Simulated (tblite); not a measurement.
**GFN2-xTB run of CH5ClSeSn (SMILES C[Se][SnH2][Cl])**

Aim: the vertical singlet–triplet gap of CH5ClSeSn at GFN2-xTB, from 2 runs. Input form: a Python script.

Program for the calculation: tblite 0.8.0.

31 further runs of the same task are left out: 31 set aside as unsound or not needed.

## (1) The molecule

CH5ClSeSn has 9 atoms, charge 0, and is taken as a singlet. SMILES: `C[Se][SnH2][Cl]`. The coordinates come from a PBE0-D4/def2-TZVP relaxation. This is one conformer, not always the lowest.

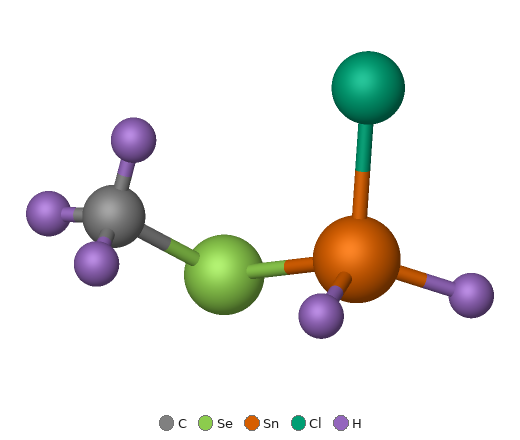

The structure, seen from a chosen angle (carbon grey, selenium green, tin orange, chlorine teal, hydrogen purple).

## (2) Energy and gradient at GFN2-xTB

Contents of script.py:

```python
import json
import numpy as np
from tblite.interface import Calculator
from tblite.interface import symbols_to_numbers

geometry = """
C     -0.973300     0.663300    -1.206500
Se    -0.683000    -1.224600    -0.765200
Sn     0.790200    -0.815100     1.214000
Cl     2.633500     0.420600     0.465900
H     -1.575900     0.667700    -2.113100
H     -0.020600     1.152100    -1.398300
H     -1.514100     1.165700    -0.407300
H      0.054200     0.209000     2.360100
H      1.377400    -2.284800     1.833400
"""
lines = [l.split() for l in geometry.strip().splitlines()]
symbols = [l[0] for l in lines]
numbers = np.array(symbols_to_numbers(symbols))
positions = np.array([l[1:4] for l in lines], float) / 0.52917721

xtb = Calculator("GFN2-xTB", numbers, positions, charge=0, uhf=0)
xtb.set("accuracy", 0.1)
xtb.add("spin-polarization", 1.0)
res = xtb.singlepoint()

print(f"total energy: {res.get('energy') * 627.5095:.8f} kcal/mol")
eps = np.atleast_2d(res.get("orbital-energies")) * 27.211386
occ = np.atleast_2d(res.get("orbital-occupations"))
filled = occ.sum(axis=0) if eps.shape[0] == 1 else occ[0]
homo = np.nonzero(filled > 0.5)[0].max()
print(f"HOMO {eps[0, homo]:.4f} eV")
if homo + 1 < eps.shape[1]:
    print(f"LUMO {eps[0, homo + 1]:.4f} eV, gap {eps[0, homo + 1] - eps[0, homo]:.4f} eV")
mu = res.get("dipole") * 2.541746
print(f"dipole: {np.linalg.norm(mu):.4f} D, components " + " ".join(f"{c:.4f}" for c in mu))
q = res.get("charges")
g = res.get("gradient")
print("atom     charge      dE/dx        dE/dy        dE/dz   (Eh/bohr)")
for i, s in enumerate(symbols):
    print(f"{s:<2}{i + 1:<3} {q[i]:9.4f} {g[i, 0]:12.7f} {g[i, 1]:12.7f} {g[i, 2]:12.7f}")
print(f"gradient norm {np.linalg.norm(g):.6f} Eh/bohr")
out = {k: np.asarray(res.get(k)).tolist() for k in ("energy", "gradient", "charges", "dipole", "orbital-energies", "orbital-occupations")}
out.update(symbols=symbols, positions=(positions * 0.529177210903).tolist())
json.dump(out, open("results.json", "w"))
```

Started as:

```
python script.py
```

Standard output:

```text
------------------------------------------------------------
  cycle        total energy    energy error   density error
------------------------------------------------------------
      1     -14.46845593440  -1.4533835E+01   2.9312024E-01
      2     -14.38697747924   8.1478455E-02   2.2249031E-01
      3     -14.52051518805  -1.3353771E-01   1.5805014E-01
      4     -14.56011610413  -3.9600916E-02   2.8764971E-02
      5     -14.56040202342  -2.8591929E-04   8.9721650E-03
      6     -14.56047901894  -7.6995524E-05   5.7241754E-03
      7     -14.56045688790   2.2131044E-05   5.8310800E-03
      8     -14.56051067178  -5.3783884E-05   2.9043776E-03
      9     -14.56052269180  -1.2020012E-05   7.8221416E-04
     10     -14.56052373897  -1.0471747E-06   2.6213924E-04
     11     -14.56052383453  -9.5559853E-08   2.6283589E-04
     12     -14.56052398513  -1.5059662E-07   8.2419986E-05
     13     -14.56052399577  -1.0643165E-08   7.8844856E-05
     14     -14.56052400790  -1.2131702E-08   1.4721913E-05
     15     -14.56052400876  -8.6327034E-10   8.0953235E-06
     16     -14.56052400886  -9.9570130E-11   7.1984111E-06
     17     -14.56052400898  -1.1709034E-10   2.4638473E-06
     18     -14.56052400899  -5.7180927E-12   6.0821421E-07
------------------------------------------------------------

 total:                                   0.029 sec
total energy: -9136.86714062 kcal/mol
HOMO -10.4549 eV
LUMO -7.8759 eV, gap 2.5789 eV
dipole: 2.0694 D, components -1.6879 0.9052 0.7836
atom     charge      dE/dx        dE/dy        dE/dz   (Eh/bohr)
C 1     -0.0684    0.0016187   -0.0008289    0.0032194
Se2     -0.1830    0.0015217   -0.0014988    0.0010751
Sn3      0.2492   -0.0074958   -0.0035631    0.0072555
Cl4     -0.2187    0.0046583    0.0030447   -0.0021431
H 5      0.0701   -0.0005660   -0.0006772   -0.0009533
H 6      0.0675    0.0007677    0.0010520   -0.0005530
H 7      0.0589   -0.0009228    0.0012278    0.0003543
H 8      0.0121    0.0007944    0.0001485   -0.0043894
H 9      0.0123   -0.0003763    0.0010950   -0.0038656
gradient norm 0.014794 Eh/bohr
```

It took 0.41 s on 1 thread of Intel Xeon at 2.50GHz (Skylake/Cascade Lake), shared host.

## (3) The triplet at the same level

Contents of run.py:

```python
import json
import numpy as np
from tblite.interface import Calculator

symbols = ["C", "Se", "Sn", "Cl", "H", "H", "H", "H", "H"]
numbers = np.array([6, 34, 50, 17, 1, 1, 1, 1, 1])
positions = np.array([  # bohr
    [-1.839270, 1.253455, -2.279955],
    [-1.290683, -2.314159, -1.446018],
    [1.493262, -1.540316, 2.294128],
    [4.976594, 0.794819, 0.880423],
    [-2.978019, 1.261770, -3.993180],
    [-0.038928, 2.177153, -2.642404],
    [-2.861234, 2.202854, -0.769685],
    [0.102423, 0.394953, 4.459943],
    [2.602909, -4.317646, 3.464624],
])

calculator = Calculator("GFN2-xTB", numbers, positions, charge=0, uhf=2)
calculator.set("verbosity", 0)
calculator.set("accuracy", 0.1)
calculator.add("spin-polarization", 1.0)
res = calculator.singlepoint()

print(f"total energy: {res.get('energy') * 2625.4996:.8f} kJ/mol")
eps = np.atleast_2d(res.get("orbital-energies")) * 27.211386
occ = np.atleast_2d(res.get("orbital-occupations"))
filled = occ.sum(axis=0) if eps.shape[0] == 1 else occ[0]
homo = np.nonzero(filled > 0.5)[0].max()
print(f"HOMO {eps[0, homo]:.4f} eV")
if homo + 1 < eps.shape[1]:
    print(f"LUMO {eps[0, homo + 1]:.4f} eV, gap {eps[0, homo + 1] - eps[0, homo]:.4f} eV")
mu = res.get("dipole") * 2.541746
print(f"Dipole moment: {np.linalg.norm(mu):.4f} D, components " + " ".join(f"{c:.4f}" for c in mu))
q = res.get("charges")
g = res.get("gradient")
print("atom     charge      dE/dx        dE/dy        dE/dz   (Eh/bohr)")
for i, s in enumerate(symbols):
    print(f"{s:<2}{i + 1:<3} {q[i]:9.4f} {g[i, 0]:12.7f} {g[i, 1]:12.7f} {g[i, 2]:12.7f}")
print(f"gradient norm {np.linalg.norm(g):.6f} Eh/bohr")
out = {k: np.asarray(res.get(k)).tolist() for k in ("energy", "gradient", "charges", "dipole", "orbital-energies", "orbital-occupations")}
out.update(symbols=symbols, positions=(positions * 0.529177210903).tolist())
json.dump(out, open("results.json", "w"))
```

Started as:

```
python run.py
```

Standard output:

```text
total energy: -37963.69195036 kJ/mol
HOMO -8.2283 eV
LUMO -6.5797 eV, gap 1.6486 eV
Dipole moment: 3.6559 D, components -3.3630 0.6732 -1.2659
atom     charge      dE/dx        dE/dy        dE/dz   (Eh/bohr)
C 1     -0.0959   -0.0010022   -0.0040513    0.0011976
Se2      0.0031    0.0373678    0.0246069    0.0474939
Sn3      0.2546   -0.0192812   -0.0134544   -0.0025964
Cl4     -0.2502   -0.0204672   -0.0124330    0.0053872
H 5      0.0820   -0.0009122   -0.0007087   -0.0014931
H 6      0.0857    0.0004408   -0.0002521   -0.0028051
H 7      0.0775   -0.0026303    0.0005121   -0.0004569
H 8     -0.0820    0.0153035   -0.0217590   -0.0338059
H 9     -0.0748   -0.0088189    0.0275395   -0.0129214
gradient norm 0.091165 Eh/bohr
```

It took 0.35 s on 1 thread of Intel Xeon at 2.50GHz (Skylake/Cascade Lake), shared host.

## (4) Results

Level: GFN2-xTB.

| quantity | value |
| --- | --- |
| singlet: total energy | -14.56052 Eh |
| singlet: dipole moment | 2.07 D |
| singlet: HOMO energy | -10.45 eV |
| singlet: LUMO energy | -7.88 eV |
| singlet: HOMO–LUMO gap | 2.58 eV |
| singlet: largest force on an atom | 0.567 eV/Å |
| triplet: total energy | -14.45961 Eh |
| triplet: dipole moment | 3.66 D |
| triplet: HOMO energy (as the program lists it) | -8.23 eV |
| triplet: LUMO energy (as the program lists it) | -6.58 eV |
| triplet: largest force on an atom | 3.355 eV/Å |
| vertical energy of the triplet above the singlet | 2.746 eV |

In words: At this shape the triplet lies 2.75 eV (265 kJ/mol) above the singlet. The largest force (singlet) is 0.57 eV/Å: the shape isn't a stationary point for this species at this level. Mulliken charges (singlet) run from -0.22 on Cl4 to +0.25 on Sn3.
